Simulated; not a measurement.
## Run report: GaAs, single-point calculation

- system: GaAs (Pm-3m, 2 atoms in the cell)
- method: DFT, r2SCAN, plane waves, PAW

The structure was built on a prototype by a generator. The geometry comes from this level: r2SCAN. It belongs to a series of runs on one base structure; here: scf.n_extra_bands = 0.

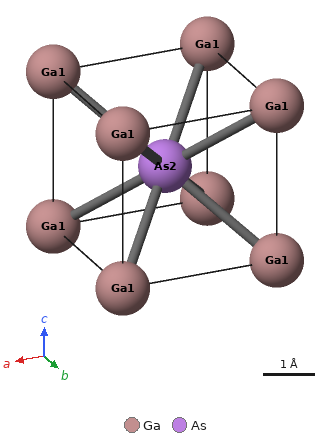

The structure (ball-and-stick view of the cell of the calculation, seen at an oblique angle; atoms are numbered from 1 in the order of the input). Near neighbours in the crystal (not all of them lie inside the picture): Ga has 8 As at 2.88 Å; As has 8 Ga at 2.88 Å.

Input
```yaml
crystal:
  lattice:
    - [3.3286687154, 0.0, 0.0]
    - [0.0, 3.3286687154, 0.0]
    - [0.0, 0.0, 3.3286687154]
  atoms:
    - { symbol: Ga, position: [0.0, 0.0, 0.0] }
    - { symbol: As, position: [0.5, 0.5, 0.5] }
kpoints:
  mp_grid: { grid: [6, 6, 6] }
hamiltonian:
  xc: r2scan
scf:
  occupations: { method: fermi_dirac, width: 0.02 }
  n_extra_bands: 0
output:
  forces: true
  stress: true
  eigenvalues: true
```

Hardware: 4 threads of Arm Neoverse N1, 98 GiB of memory available, shared host.

Run as:
```bash
dft run input.yaml --threads 4 --pin off --max-ram 3686MiB --backend cpu --events-out ev --progress --plain --runs-dir out
```

Log
```
Error: inconsistent input (scf.n_extra_bands, scf.occupations.method): n_bands = 14 leaves no empty band above the 14 bands per channel that the deck's 28 electrons occupy, and the occupations search for the Fermi level (a smearing at a finite width, or tetrahedra): a level found among occupied bands alone can fill a metal as an insulator; raise scf.n_extra_bands until at least 15 bands are solved (omitted, it auto-derives to 18) (see scf.n_extra_bands in the input reference)
```

What the run reported

| quantity | value |
| --- | --- |
| outcome | refused by the program |
| space group (tolerance 0.01 Å) | Pm-3m (221) |

Settings chosen away from the usual ones: scf.n_extra_bands = 0. The program refused the input: “inconsistent input (scf.n_extra_bands, scf.occupations.method): n_bands = 14 leaves no empty band above the 14 bands per channel that the deck's 28 electrons occupy, and the occupations search for the Fermi level (a smearing at a finite width, or tetrahedra): a level found among occupied bands alone can fill a metal as an insulator …”

Run time: the run behind this (2 atoms in its input) lasted 0.18 s of wall time on 4 threads of Arm Neoverse N1. The machine was shared, and the program was a development build.
